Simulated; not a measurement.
**C2CuF2N2 (charge −2, doublet): density, localisation and related maps**

```xyz
7

Cu   -0.3805   -0.3767    0.2924
C     1.5942   -0.5717   -0.1704
N     2.7426   -0.6596   -0.3779
C    -0.6928    1.4645   -0.5226
N    -0.8914    2.4928   -1.0448
F    -1.5666   -0.1016    1.7996
F    -0.8054   -2.2479    0.0238
```

Geometry: B3LYP-D4/def2-SVPD; the highest occupied orbital lies above zero, a sign that basis and functional describe the outermost electron poorly.

All numbers below come from UKS PBE0-D4/def2-TZVPD.

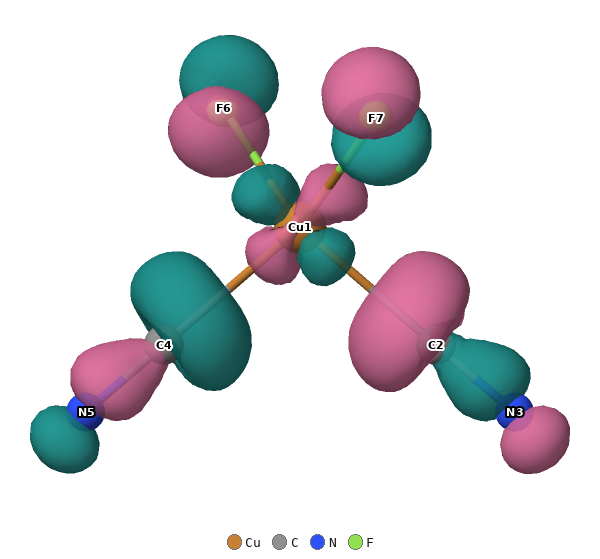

Figure 1. The HOMO (α) at ±0.15 Å⁻³ᐟ² (teal and pink are the two phases), seen across its widest extent.

What is the character of this orbital?

It lies mainly on Cu1 (about 25 %), C2 (about 15 %), C4 (about 15 %), F6 (about 15 %), F7 (about 15 %), N3 (about 5 %) and N5 (about 5 %). Its energy is 0.80 eV.

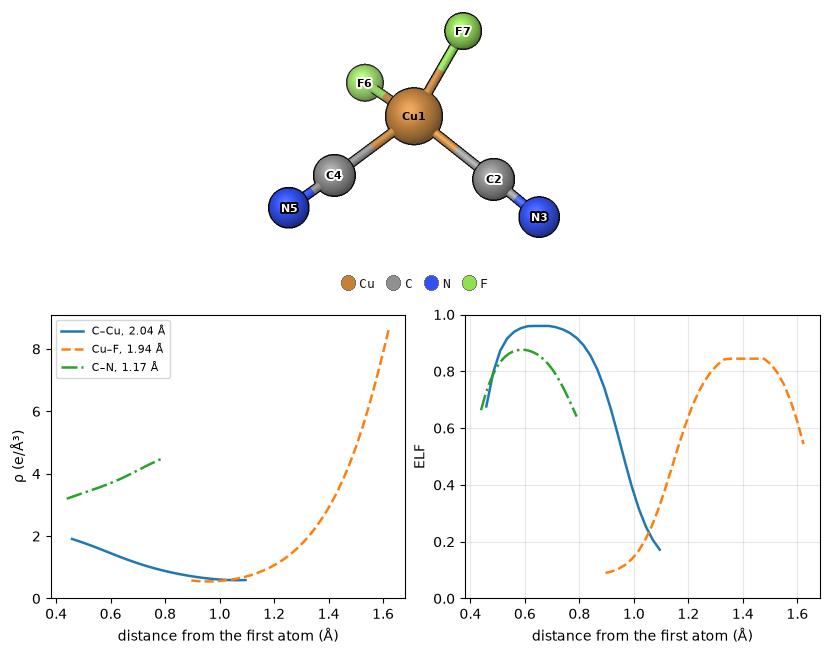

Figure 2. Total electron density and ELF along straight lines between neighbouring atoms. The curves leave out the atomic cores. The structure is drawn too.

What can be read from the curves?

C–Cu (2.04 Å): ρ at the midpoint is about 0.6 e/Å³; the ELF peaks at about 0.95 in the valence shell of C, 0.6 Å from its nucleus, and is about 0.30 at the midpoint.
Cu–F (1.94 Å): ρ at the midpoint is about 0.55 e/Å³; the ELF peaks at about 0.85 in the valence shell of F, 0.6 Å from its nucleus, and is about 0.10 at the midpoint.
C–N (1.17 Å): the density is about 3.6 e/Å³ at the midpoint; the ELF peaks at about 0.90 between the atoms (a short, multiple covalent bond).

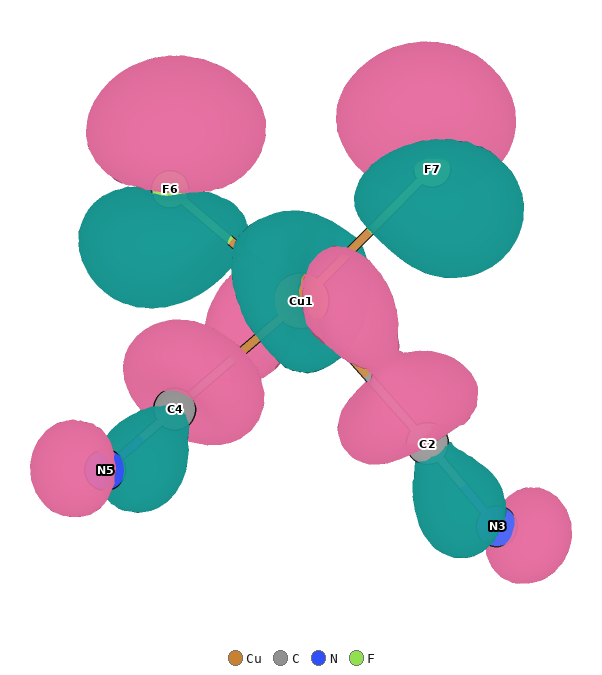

Figure 3. The HOMO−1 (α) at ±0.08 Å⁻³ᐟ² (teal and pink are the two phases), seen at a tilt.

What is the character of this orbital?

By Hirshfeld shares it lies mainly on F7 (about 30 %), F6 (about 30 %) and Cu1 (about 25 %). Its energy is 0.10 eV.

The PBE0-D4/def2-TZVPD single point behind this (7 atoms in its input) needed 24 s (wall time) on 4 threads of Arm Neoverse N1. Command: `dft run in.yaml --threads 4 --pin off --events-out ev --progress --plain --max-ram 8704MiB`. The host was shared, so the time is rough. The program was a development build.
